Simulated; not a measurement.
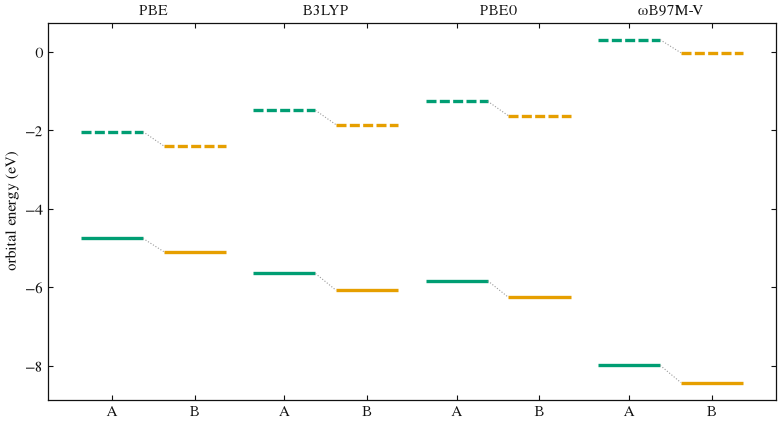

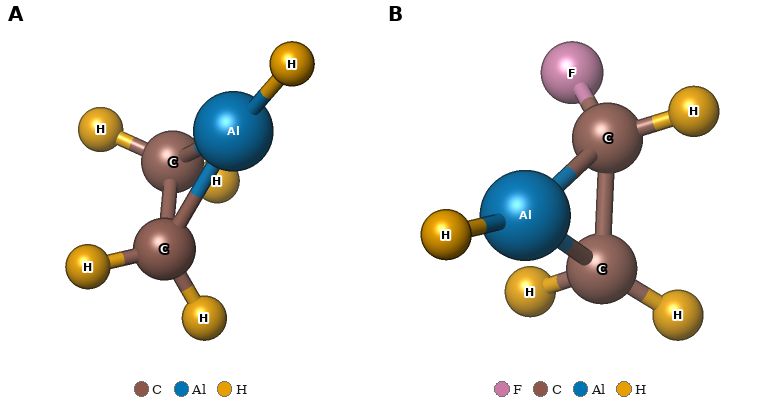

One change: A, C₂H₅Al (SMILES [CH2]1[CH2][AlH]1), becomes B, C₂H₄AlF (SMILES F[C@@H]1[CH2][AlH]1). H on C is replaced by F. HOMO (solid) and LUMO (dashed) computed in def2-TZVPP at PBE0-D4/def2-TZVP geometries, both minima by their frequencies, gas phase. Empty levels above zero depend strongly on the basis.

Question: What does the change do to HOMO and LUMO?

Answer: PBE: the HOMO falls by 0.34 eV, the LUMO falls by 0.36 eV, and the separation goes from 2.72 to 2.69 eV. B3LYP: the HOMO falls by 0.43 eV, the LUMO falls by 0.37 eV, and the separation goes from 4.16 to 4.22 eV. PBE0: the HOMO falls by 0.42 eV, the LUMO falls by 0.37 eV, and the separation goes from 4.57 to 4.63 eV. ωB97M-V: the HOMO falls by 0.44 eV, the LUMO falls by 0.33 eV, and the separation goes from 8.30 to 8.40 eV.

Question: Do the functionals agree on the effect?

Answer: They agree on the direction for both levels; the HOMO shift lies between −0.44 and −0.34 eV and the LUMO shift between −0.37 and −0.33 eV, while the separations themselves differ by up to 5.7 eV between functionals.
